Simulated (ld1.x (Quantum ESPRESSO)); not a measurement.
# Pseudopotential generation for holmium: PAW, PBE, part 2 of 2

Task: generate the file, and judge it by its errors in other configurations, its logarithmic derivatives, its ghosts and its cutoff.

ld1.x (Quantum ESPRESSO) 7.5; PBE, scalar-relativistic. Step numbers count through all parts.

**3. Transferability test**

Input file Ho.test.in:

```
 &input
   title='Ho', zed=67., rel=1, dft='PBE', iswitch=2,
   config='[Xe] 4f11 5d0 6s2 6p0'
 /
 &test
   file_pseudo='Ho.UPF', nconf=8,
   configts(1)='4f11 5s2 5p6 5d0 6s2 6p0',
   configts(2)='4f11 5s2 5p6 5d0 6s1 6p0',
   configts(3)='4f11 5s2 5p6 5d0 6s0 6p0',
   configts(4)='4f10 5s2 5p6 5d0 6s0 6p0',
   configts(5)='4f11 5s2 5p6 5d0 6s0 6p1',
   configts(6)='4f10 5s2 5p6 5d1 6s1 6p0',
   configts(7)='4f11 5s2 5p6 5d1 6s1 6p0',
   configts(8)='4f11 5s1 5p6 5d0 6s2 6p0'
 /
```

On the command line:

```sh
$ ld1.x < Ho.test.in > Ho.test.out
```

Ho.test.out, the pseudopotential blocks, each with the warnings that came before it:

```text
     ---------------------- Testing the pseudopotential ----------------------

     Ho
     scalar relativistic calculation

     atomic number is 67.00   valence charge is 21.00
     dft =SLA  PW   PBX  PBC   lsd =0 sic =0 latt =0  beta=0.20 tr2=1.0E-14
     mesh =1265 r(mesh) =  99.01857 xmin = -7.00 dx = 0.01250

     n l     nl             e AE (Ry)        e PS (Ry)    De AE-PS (Ry)
     4 3     4F   1(11.00)       -0.23094       -0.23112        0.00018
     1 0     5S   1( 2.00)       -3.70252       -3.70266        0.00015
     2 1     5P   1( 6.00)       -1.90109       -1.90122        0.00013
     3 2     5D   1( 0.00)       -0.07655       -0.07662        0.00007
     2 0     6S   1( 2.00)       -0.27842       -0.27847        0.00005
     3 1     6P   1( 0.00)       -0.08425       -0.08429        0.00004

     eps = 7.2E-15  iter =  9

     Etot =  -25232.704068 Ry,  -12616.352034 Ha, -343308.428208 eV
     Etotps =  -829.597177 Ry,    -414.798589 Ha,  -11287.244609 eV

     Ekin =     636.407372 Ry,     318.203686 Ha,    8658.763403 eV
     Encl =   -1251.870712 Ry,    -625.935356 Ha,  -17032.568735 eV
     Ehrt =     326.366737 Ry,     163.183368 Ha,    4440.445666 eV
     Ecxc =    -540.500574 Ry,    -270.250287 Ha,   -7353.884942 eV
     (Ecc =    -151.975051 Ry,     -75.987526 Ha,   -2067.725909 eV)

     ---------------------- End of pseudopotential test ----------------------

     ---------------------- Testing the pseudopotential ----------------------

     Ho
     [...]
     n l     nl             e AE (Ry)        e PS (Ry)    De AE-PS (Ry)
     4 3     4F   1(11.00)       -0.70925       -0.70896       -0.00029
     1 0     5S   1( 2.00)       -4.18590       -4.18604        0.00014
     2 1     5P   1( 6.00)       -2.38334       -2.38349        0.00015
     3 2     5D   1( 0.00)       -0.49731       -0.49719       -0.00011
     2 0     6S   1( 1.00)       -0.65789       -0.65792        0.00003
     3 1     6P   1( 0.00)       -0.40079       -0.40081        0.00002

     eps = 6.2E-15  iter =  9

     Etot =  -25232.240386 Ry,  -12616.120193 Ha, -343302.119493 eV
     Etotps =  -829.133293 Ry,    -414.566647 Ha,  -11280.933146 eV
     dEtot_ae =       0.463682 Ry
     dEtot_ps =       0.463884 Ry,   Delta E=      -0.000202 Ry

     [...]
     ---------------------- End of pseudopotential test ----------------------

     ---------------------- Testing the pseudopotential ----------------------

     Ho
     [...]
     n l     nl             e AE (Ry)        e PS (Ry)    De AE-PS (Ry)
     4 3     4F   1(11.00)       -1.26996       -1.26920       -0.00076
     1 0     5S   1( 2.00)       -4.75287       -4.75319        0.00032
     2 1     5P   1( 6.00)       -2.94598       -2.94631        0.00033
     3 2     5D   1( 0.00)       -0.99377       -0.99345       -0.00032
     2 0     6S   1( 0.00)       -1.08035       -1.08047        0.00012
     3 1     6P   1( 0.00)       -0.75086       -0.75100        0.00014

     eps = 2.5E-15  iter = 13

     Etot =  -25231.372311 Ry,  -12615.686156 Ha, -343290.308738 eV
     Etotps =  -828.264822 Ry,    -414.132411 Ha,  -11269.116996 eV
     dEtot_ae =       1.331757 Ry
     dEtot_ps =       1.332355 Ry,   Delta E=      -0.000598 Ry

     [...]
     ---------------------- End of pseudopotential test ----------------------

     Warning: n=1, l=0 expected 0 nodes, found 1
     Warning: n=4, l=3 expected 0 nodes, found 1
     ---------------------- Testing the pseudopotential ----------------------

     Ho
     [...]
     n l     nl             e AE (Ry)        e PS (Ry)    De AE-PS (Ry)
     4 3     4F   1(10.00)       -2.57904       -2.58936        0.01033  !
     1 0     5S   1( 2.00)       -5.88984       -5.89029        0.00045
     2 1     5P   1( 6.00)       -4.00596       -4.00577       -0.00019
     3 2     5D   1( 0.00)       -1.83203       -1.82932       -0.00271
     2 0     6S   1( 0.00)       -1.71921       -1.71949        0.00028
     3 1     6P   1( 0.00)       -1.29305       -1.29579        0.00275

     eps = 1.8E-15  iter = 19

     Etot =  -25229.464161 Ry,  -12614.732080 Ha, -343264.347028 eV
     Etotps =  -826.355622 Ry,    -413.177811 Ha,  -11243.141002 eV
     dEtot_ae =       3.239907 Ry
     dEtot_ps =       3.241555 Ry,   Delta E=      -0.001648 Ry

     [...]
     ---------------------- End of pseudopotential test ----------------------

     ---------------------- Testing the pseudopotential ----------------------

     Ho
     [...]
     n l     nl             e AE (Ry)        e PS (Ry)    De AE-PS (Ry)
     4 3     4F   1(11.00)       -0.81097       -0.81011       -0.00086
     1 0     5S   1( 2.00)       -4.29118       -4.29127        0.00010
     2 1     5P   1( 6.00)       -2.48652       -2.48673        0.00021
     3 2     5D   1( 0.00)       -0.57460       -0.57376       -0.00084
     2 0     6S   1( 0.00)       -0.71654       -0.71655        0.00000
     3 1     6P   1( 1.00)       -0.45480       -0.45484        0.00005

     eps = 7.0E-15  iter = 13

     Etot =  -25231.980809 Ry,  -12615.990404 Ha, -343298.587770 eV
     Etotps =  -828.873639 Ry,    -414.436820 Ha,  -11277.400375 eV
     dEtot_ae =       0.723259 Ry
     dEtot_ps =       0.723538 Ry,   Delta E=      -0.000279 Ry

     [...]
     ---------------------- End of pseudopotential test ----------------------

     ---------------------- Testing the pseudopotential ----------------------

     Ho
     [...]
     n l     nl             e AE (Ry)        e PS (Ry)    De AE-PS (Ry)
     4 3     4F   1(10.00)       -1.16614       -1.17608        0.00994  !
     1 0     5S   1( 2.00)       -4.47787       -4.47645       -0.00142
     2 1     5P   1( 6.00)       -2.61986       -2.61721       -0.00265
     3 2     5D   1( 1.00)       -0.60243       -0.60777        0.00533  !
     2 0     6S   1( 1.00)       -0.71046       -0.70951       -0.00094
     3 1     6P   1( 0.00)       -0.43038       -0.42930       -0.00107

     eps = 6.9E-15  iter = 15

     Etot =  -25231.855500 Ry,  -12615.927750 Ha, -343296.882852 eV
     Etotps =  -828.749954 Ry,    -414.374977 Ha,  -11275.717551 eV
     dEtot_ae =       0.848568 Ry
     dEtot_ps =       0.847223 Ry,   Delta E=       0.001345 Ry

     [...]
     ---------------------- End of pseudopotential test ----------------------

     ---------------------- Testing the pseudopotential ----------------------

     Ho
     [...]
     n l     nl             e AE (Ry)        e PS (Ry)    De AE-PS (Ry)
     4 3     4F   1(11.00)       -0.18832       -0.18627       -0.00205
     1 0     5S   1( 2.00)       -3.65410       -3.65217       -0.00193
     2 1     5P   1( 6.00)       -1.85720       -1.85477       -0.00244
     3 2     5D   1( 1.00)       -0.06179       -0.06250        0.00070
     2 0     6S   1( 1.00)       -0.26906       -0.26803       -0.00103
     3 1     6P   1( 0.00)       -0.08611       -0.08533       -0.00078

     eps = 9.0E-15  iter = 15

     Etot =  -25232.499112 Ry,  -12616.249556 Ha, -343305.639639 eV
     Etotps =  -829.393060 Ry,    -414.696530 Ha,  -11284.467457 eV
     dEtot_ae =       0.204956 Ry
     dEtot_ps =       0.204117 Ry,   Delta E=       0.000839 Ry

     [...]
     ---------------------- End of pseudopotential test ----------------------

     ---------------------- Testing the pseudopotential ----------------------

     Ho
     [...]
     n l     nl             e AE (Ry)        e PS (Ry)    De AE-PS (Ry)
     4 3     4F   1(11.00)       -1.15344       -1.15106       -0.00237
     1 0     5S   1( 1.00)       -4.60459       -4.60604        0.00145
     2 1     5P   1( 6.00)       -2.75499       -2.75627        0.00128
     3 2     5D   1( 0.00)       -0.71060       -0.70891       -0.00169
     2 0     6S   1( 2.00)       -0.77712       -0.77717        0.00006
     3 1     6P   1( 0.00)       -0.47426       -0.47451        0.00025

     eps = 8.9E-15  iter = 15

     Etot =  -25228.566064 Ry,  -12614.283032 Ha, -343252.127799 eV
     Etotps =  -825.455180 Ry,    -412.727590 Ha,  -11230.889859 eV
     dEtot_ae =       4.138004 Ry
     dEtot_ps =       4.141998 Ry,   Delta E=      -0.003994 Ry

     [...]
     ---------------------- End of pseudopotential test ----------------------
```

Energies count from the reference configuration 4f11 5s2 5p6 5d0 6s2 6p0; the error is all-electron less pseudo. A star marks tests that logged a warning.

```csv
valence configuration,charge,ΔE all-electron (eV),error AE − PS (meV)
4f11 5s2 5p6 5d0 6s1 6p0,+1,6.309,-2.7
4f11 5s2 5p6 5d0 6s0 6p0,+2,18.119,-8.1
4f10 5s2 5p6 5d0 6s0 6p0 *,+3,44.081,-22
4f11 5s2 5p6 5d0 6s0 6p1,+1,9.840,-3.8
4f10 5s2 5p6 5d1 6s1 6p0,+1,11.545,+18
4f11 5s2 5p6 5d1 6s1 6p0,0,2.789,+11
4f11 5s1 5p6 5d0 6s2 6p0,+1,56.300,-54
```

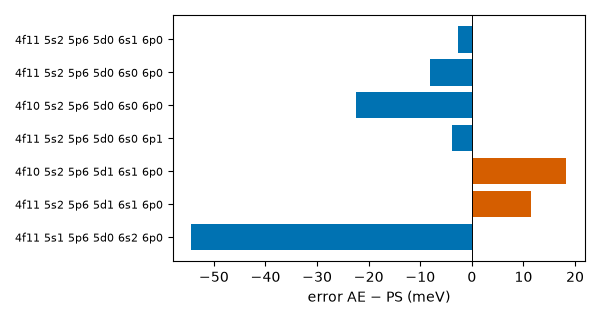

Error of the potential in each test configuration.

**4. Does it scatter like the atom?**

Taken from the files of the generation run. The phase is arctan(r·u′/u) with u = r·R, unwrapped, with energies in Ry. A pole is an energy at which the radial function vanishes at the test radius. The pseudo phase is shifted by a multiple of π to meet the all-electron one at the reference energy. Levels narrower than the energy grid can be missing from the poles. The last column is the largest difference on the grid between −1 and +1 Ry.

| channel | radius (bohr) | reference (Ry) | poles AE | poles PS | window around the reference with phases within 0.05 rad (Ry) | largest difference near zero (rad) |
| --- | --- | --- | --- | --- | --- | --- |
| s | 3.01 | -0.28 | -3.67, 2.08 | -3.67, 2.07 | below 4.7 | 0.000 |
| p | 3.01 | -0.08 | -1.79, 3.38 | -1.79, 3.30 | the whole range | 0.004 |
| d | 3.01 | -0.08 | 0.66 | 0.67 | the whole range | 0.003 |
| f | 3.01 | -0.23 | -0.21, 3.39 | -0.21, 3.40 | the whole range | 0.001 |

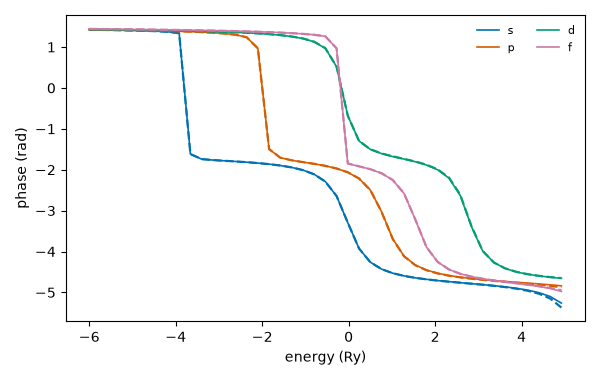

Phases by channel: all-electron solid, pseudo dashed.

**5. Plane-wave convergence, by spherical Bessel functions**

A separate test, outside the generator: the pseudo-atom's Hamiltonian at the reference potential is diagonalised in spherical Bessel functions j_l(qr) that vanish at 20 bohr, with q² up to the cutoff.

All-electron valence levels (Ry): 5s -3.7025, 6s -0.2784, 5p -1.9011, 6p -0.0843, 5d -0.0766, 4f -0.2309. The lowest levels of each channel (Ry) by cutoff; the last column sums, over occupied levels, occupation times the distance from the level at 400 Ry. A positive value at high cutoff is not a bound level.

```tsv
cutoff (Ry)	s #1	s #2	p #1	p #2	d #1	f #1	Σ f·Δε (mRy)
8	-3.6098	-0.2662	-1.8667	-0.0702	-0.0617	0.0955	3970.2
15	-3.6986	-0.2772	-1.9007	-0.0795	-0.0765	0.0955	3566.4
25	-3.7023	-0.2784	-1.9011	-0.0841	-0.0766	0.0955	3554.2
40	-3.7025	-0.2785	-1.9011	-0.0842	-0.0766	0.0955	3553.4
55	-3.7025	-0.2785	-1.9011	-0.0842	-0.0766	0.0955	3553.3
90	-3.7025	-0.2785	-1.9011	-0.0843	-0.0766	0.0955	3553.1
120	-3.7026	-0.2785	-1.9011	-0.0843	-0.0766	0.0955	3553.1
180	-3.7026	-0.2785	-1.9011	-0.0843	-0.0766	0.0954	3552.6
260	-3.7026	-0.2785	-1.9011	-0.0843	-0.0766	-0.1813	508.9
400	-3.7026	-0.2785	-1.9011	-0.0843	-0.0766	-0.2275	0.0
```

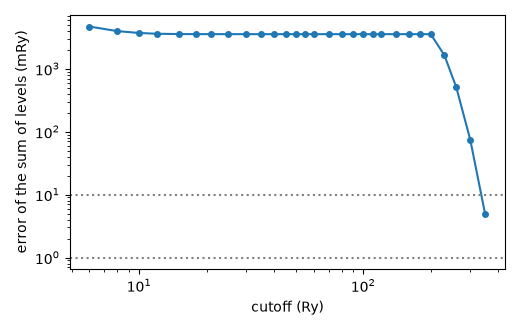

Occupation-weighted error of the valence levels against the cutoff; the dotted lines mark 10 and 1 mRy.

The sum stays within 10 mRy only somewhere over 300 Ry and within 1 mRy only somewhere over 300 Ry. The sum leaves out empty levels, which can need more. Ghost test: no level below the all-electron spectrum of its channel (s, p, d, f tested).

**6. Results**

The summary covers parts 1 to 2.

| quantity | value |
| --- | --- |
| cutoffs for 10 and 1 mRy, occupied levels | over 300 Ry and over 300 Ry |
| bound ghosts | none found |
| largest test error (AE − PS) | -54 meV, for 4f11 5s1 5p6 5d0 6s2 6p0 |
| largest phase difference near zero energy, channels read | 0.004 rad |
| lowest eigenvalue of the overlap (Bessel basis) | 0.096 (p) |
| density cutoff estimated by the generator | 1612 Ry |

By total energies transferability is fair: the largest error is 54 meV on 56.3 eV, for 4f11 5s1 5p6 5d0 6s2 6p0. That test lies far up in energy; among those under 40 eV, nearer to bonding, the largest error is 18 meV. The potential is very hard: the looser tolerance needs over 300 Ry. The slowest occupied level is 4f: taken alone it needs over 300 Ry to come within 1 mRy, against 18 Ry for 6s. The Bessel-basis test finds no level below the valence levels. Near zero energy the phases of the channels with partial waves agree within 0.004 rad. All of this concerns the isolated atom, not yet a solid.

Timing: the calculation behind this took 2.9 s (wall time) on one thread of Arm Neoverse V1. The machine was shared, so the time is rough.
